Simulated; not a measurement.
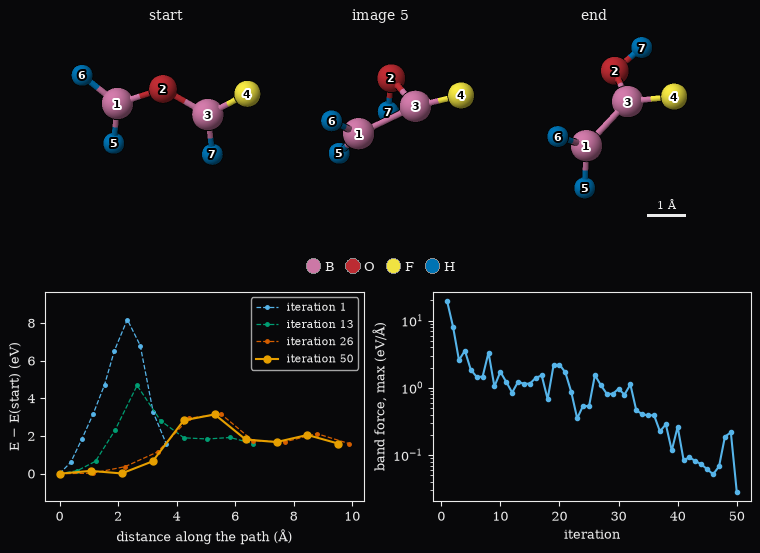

A search for the minimum-energy path of B$_{2}$H$_{3}$OF by the nudged elastic band. Images are numbered from 0 (start) to 9 (end). The plot follows the band through its iterations. A ball-and-stick model, seen at a tilt.

These are results of an electronic-structure code, RKS B3LYP-D4/def2-SVP, not measurements. Set-up: 8 movable images; no climbing image; force threshold 0.03 eV/Å; iteration limit 60; starting path through a guess of the saddle point.

Question: How did the profile develop, and is the result final?

Answer: The run is converged, with reservations. The band converged in 50 iterations. The largest component of the band force went from 19 to 0.028 eV/Å. No image climbed, so unless symmetry puts the highest image on the saddle point, the true maximum along this path can be higher. The first iteration put the highest image at 8.19 eV. The highest point, image 5, lies 3.15 eV above the start and 1.55 eV above the end; the end is at +1.60 eV relative to the start. The profile has 3 maxima (images 1, 5, 8) with a dip at image 2, 7 (+0.01 eV, +1.68 eV), so the process runs in steps.

The run took 14 min on 1 thread of Intel(R) Xeon(R) Processor @ 2.70GHz (shared host), peak memory 0.15 GiB.
